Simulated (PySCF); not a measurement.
```xyz
14

F     2.5462    0.1036    1.1877
C     2.0473    0.1405   -0.0525
F     2.3951    1.3174   -0.5818
F     2.6566   -0.8198   -0.7517
C     0.5567   -0.0421   -0.0458
C    -0.2989    1.0550    0.0273
C    -1.6684    0.8224    0.0817
C    -2.1177   -0.4981    0.0600
N    -1.3059   -1.5494   -0.0165
C     0.0013   -1.3241   -0.0690
H     0.1053    2.0694    0.0359
H    -2.3791    1.6490    0.1383
H    -3.1913   -0.7146    0.1036
H     0.6534   -2.2015   -0.1396
```

Geometry: PBE0-D3(BJ)/def2-SVP.

Computed with PBE0/pcSseg-1, SCF density, gas phase, non-relativistic in PySCF 2.14.0.

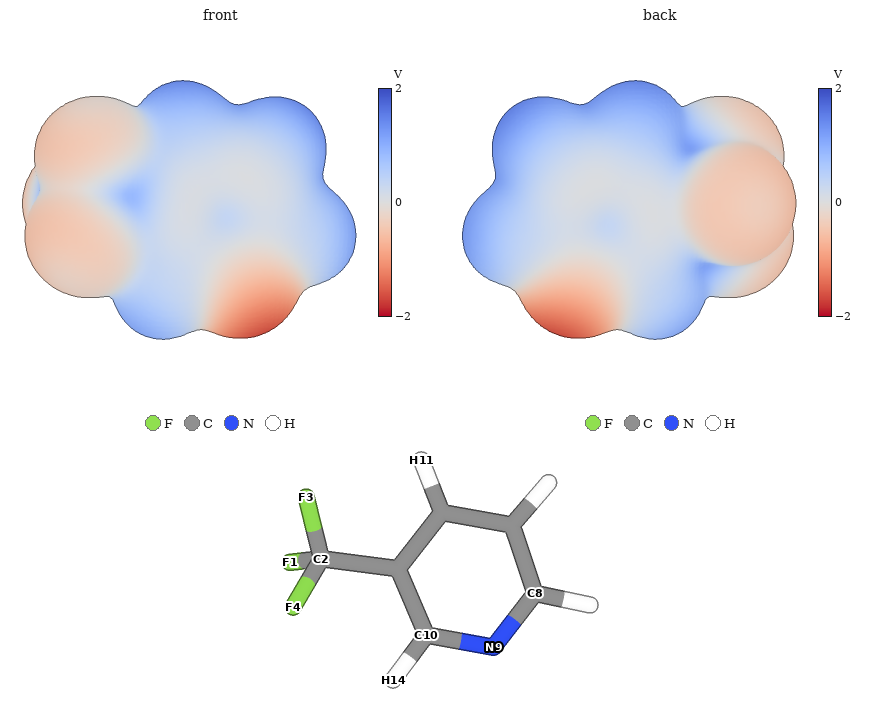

C$_{6}$H$_{4}$F$_{3}$N (SMILES FC(F)(F)c1cccnc1). The molecular electrostatic potential painted on the density surface at 0.002 e/bohr³, seen from the front and from behind; the colour scale runs from red (negative) to blue (positive). The bare structure is drawn below in the same view.

**Describe the electrostatic potential map.**

The most negative region (about −1.6 V, or −37 kcal/mol for a unit charge) lies over N9, the most positive (about +1.4 V, or +32 kcal/mol for a unit charge) over H11 and H12. N9 is a likely acceptor of a hydrogen bond.

**How polar is the molecule by this calculation?**

Its dipole moment is 2.51 D.

The PBE0/pcSseg-1 NMR shielding run behind this (14 atoms in its input) took 32 s of wall time on one thread (processor not recorded).
